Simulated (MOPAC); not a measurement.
**C2H5Br (bromoethane) at MNDO**

Aim: the vertical ionisation energy of C2H5Br (bromoethane) at MNDO, from 2 runs. 

The results are computed with MOPAC 23.2.5.

4 further runs of the same task are left out: 4 set aside as unsound or not needed.

## Step 1: The system as given

C2H5Br has 8 atoms, charge 0, and is taken as a singlet. As SMILES, `CCBr`. Geometry: optimised at MNDO.

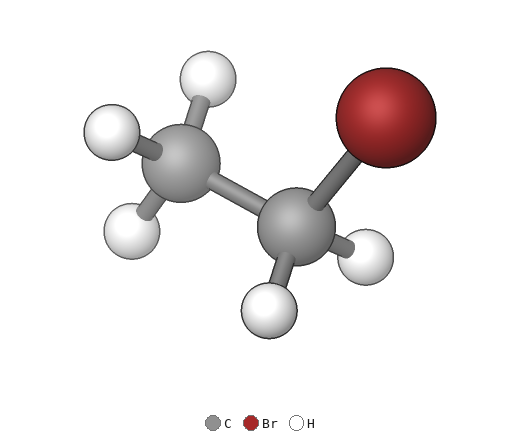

The structure, seen from a chosen angle (carbon grey, bromine red, hydrogen white).

## Step 2: The harmonic vibrations at MNDO

Contents of job.mop:

```
force thermo(200,600,200) singlet mndo aux(precision=6) threads=1
frequencies of C2H5Br
CCBr
C     -0.423703 +1     0.593733 +1    -0.325999 +1
C      0.272000 +1    -0.633873 +1     0.239679 +1
Br     1.968716 +1    -0.237996 +1     0.970023 +1
H     -1.413500 +1     0.307574 +1    -0.739952 +1
H      0.163153 +1     1.056078 +1    -1.144683 +1
H     -0.593953 +1     1.363415 +1     0.453122 +1
H      0.445647 +1    -1.398794 +1    -0.541251 +1
H     -0.314662 +1    -1.092371 +1     1.058662 +1
```

Started as:

```
$ mopac job.mop
```

job.out:

```text
MOPAC v23.2.5
MNDO CALCULATION RESULTS
[...]
           Empirical Formula: C2 H5 Br  =     8 atoms
      MOLECULAR POINT GROUP   :   Cs
[...]
 DIPOLE           X         Y         Z       TOTAL
 POINT-CHG.    -0.766    -1.298     0.000     1.507
 HYBRID        -0.008    -0.169    -0.000     0.169
 SUM           -0.773    -1.466     0.000     1.658
          GRADIENT NORM =   0.07594
[...]
          ZERO POINT ENERGY      43.040 KCAL/MOL
[...]
 FREQUENCY           169.03         C 1 -- H 4         +28.5% (362.9%)      0.0%
[...]
 FREQUENCY           298.66         C 1 -- C 2         +19.6% (259.1%)      0.1%
[...]
 FREQUENCY          3261.55         C 1 -- H 4         +69.8% ( 86.3%)     99.4%
[...]
 FREQUENCY          3280.01         C 1 -- H 6         +32.5% ( 58.7%)     97.3%
[...]
 FREQUENCY          3311.55         C 2 -- H 8         +48.3% ( 68.7%)     96.9%
[...]
 FREQUENCY          3344.44         C 1 -- H 5         +36.5% ( 58.6%)     96.7%
[...]
   TEMP. (K)   PARTITION FUNCTION   H.O.F.    ENTHALPY  HEAT CAPACITY ENTROPY
                                   KCAL/MOL   CAL/MOLE    CAL/K/MOL  CAL/K/MOL
 298.00  VIB.     0.2529D+01                   838.3952     6.5031     4.6574
         ROT.     0.4181D+05                   888.2803     2.9808    24.1264
         INT.     0.1057D+06                  1726.6755     9.4839    28.7838
         TRA.     0.1100D+28                  1480.4672     4.9680    39.9717
         TOT.                      -17.066    3207.1427    14.4519    68.7555
 200.00  VIB.     0.1625D+01                   339.5588     3.8327     2.6628
         ROT.     0.2299D+05                   596.1613     2.9808    22.9377
[...]
           FORCE CONSTANT IN CARTESIAN COORDINATES (Millidynes/A)
    ATOM   CHEMICAL       X               Y               Z
   NUMBER   SYMBOL  FORCE CONSTANT  FORCE CONSTANT  FORCE CONSTANT
      1       C        9.056396        8.998322        9.101656
      2       C        8.708113        6.646980        8.863955
      3      Br        0.957848        3.784843        0.281409
      4       H        1.404760        5.385417        0.690202
      5       H        1.529144        1.819136        4.204309
      6       H        1.529122        1.819117        4.204350
      7       H        1.529858        1.786895        4.216625
      8       H        1.529881        1.786913        4.216584
[...]
 * JOB ENDED NORMALLY *
[...]
```

Run time: 0.18 s. Hardware: 1 thread of Intel Xeon Platinum 8259CL at 2.50GHz (Skylake/Cascade Lake), shared host.

## Step 3: The doublet cation: a single-point energy at MNDO

Contents of run.mop:

```
MNDO DOUBLET CHARGE=1 DISP 1SCF AUX(PRECISION=9) THREADS=1


C     -0.423703 +1     0.593733 +1    -0.325999 +1
C      0.272000 +1    -0.633873 +1     0.239679 +1
Br     1.968716 +1    -0.237996 +1     0.970023 +1
H     -1.413500 +1     0.307574 +1    -0.739952 +1
H      0.163153 +1     1.056078 +1    -1.144683 +1
H     -0.593953 +1     1.363415 +1     0.453122 +1
H      0.445647 +1    -1.398794 +1    -0.541251 +1
H     -0.314662 +1    -1.092371 +1     1.058662 +1
```

Started as:

```
$ mopac run.mop
```

run.out:

```text
MOPAC v23.2.5
MNDO CALCULATION RESULTS
[...]
           Empirical Formula: C2 H5 Br  =     8 atoms
      MOLECULAR POINT GROUP   :   Cs
[...]
     SCF FIELD WAS ACHIEVED
[...]
                              SUM =        238.41055 KCAL/MOL = FINAL HEAT OF FORMATION
          TOTAL ENERGY            =       -664.15270 EV
          ELECTRONIC ENERGY       =      -1652.05853 EV
          CORE-CORE REPULSION     =        987.90583 EV
          COSMO AREA              =        101.28 SQUARE ANGSTROMS
          COSMO VOLUME            =         86.54 CUBIC ANGSTROMS
          IONIZATION POTENTIAL    =         18.463488 EV
          ALPHA SOMO LUMO (EV)    =        -18.463 -7.062
          BETA  SOMO LUMO (EV)    =        -18.494-10.628
          NO. OF ALPHA ELECTRONS  =         10
          NO. OF BETA  ELECTRONS  =          9
          MOLECULAR WEIGHT        =        108.9655         POINT GROUP:  Cs
[...]
                             CARTESIAN COORDINATES
   1    C       -0.423703000     0.593733000    -0.325999000
   2    C        0.272000000    -0.633873000     0.239679000
   3   Br        1.968716000    -0.237996000     0.970023000
   4    H       -1.413500000     0.307574000    -0.739952000
   5    H        0.163153000     1.056078000    -1.144683000
   6    H       -0.593953000     1.363415000     0.453122000
   7    H        0.445647000    -1.398794000    -0.541251000
   8    H       -0.314662000    -1.092371000     1.058662000
           Empirical Formula: C2 H5 Br  =     8 atoms
      MOLECULAR POINT GROUP   :   Cs
[...]
              NET ATOMIC CHARGES AND DIPOLE CONTRIBUTIONS
  ATOM NO.   TYPE          CHARGE      No. of ELECS.   s-Pop       p-Pop
    1          C          -0.024119        4.0241     1.22539     2.79873
    2          C           0.026526        3.9735     1.27430     2.69917
    3         Br           0.566072        6.4339     1.99121     4.44271
    4          H           0.084282        0.9157     0.91572
    5          H           0.049857        0.9501     0.95014
    6          H           0.049471        0.9505     0.95053
    7          H           0.124738        0.8753     0.87526
    8          H           0.123174        0.8768     0.87683
 DIPOLE           X         Y         Z       TOTAL
 POINT-CHG.    -1.935    -0.731    -0.788     2.213
 HYBRID         0.123    -0.147     0.086     0.210
 SUM           -1.811    -0.878    -0.702     2.132
[...]
                    (S**2)  =    0.756302
[...]
 * JOB ENDED NORMALLY *
[...]
```

It took 0.06 s on 1 thread of Intel Xeon Platinum 8259CL at 2.50GHz (Skylake/Cascade Lake), shared host.

## Step 4: Summary of results

Level: MNDO.

```
                                          quantity           value
                    run 2, MNDO: heat of formation  -17.1 kcal/mol
           run 2, MNDO: lowest harmonic wavenumber        169 cm⁻¹
          run 2, MNDO: highest harmonic wavenumber       3344 cm⁻¹
                    run 2, MNDO: zero-point energy    180.1 kJ/mol
                      doublet cation: total energy    -24.40716 Eh
        doublet cation: HOMO energy (over α and β)       -18.46 eV
                 doublet cation: heat of formation  238.4 kcal/mol
                              doublet cation: ⟨S²⟩           0.756
vertical ionisation energy (to the doublet cation)       11.079 eV
```

What this shows: The vertical ionisation energy comes to 11.08 eV (1069 kJ/mol). All 18 modes (run 2, MNDO) are real, so the shape is a minimum at this level.
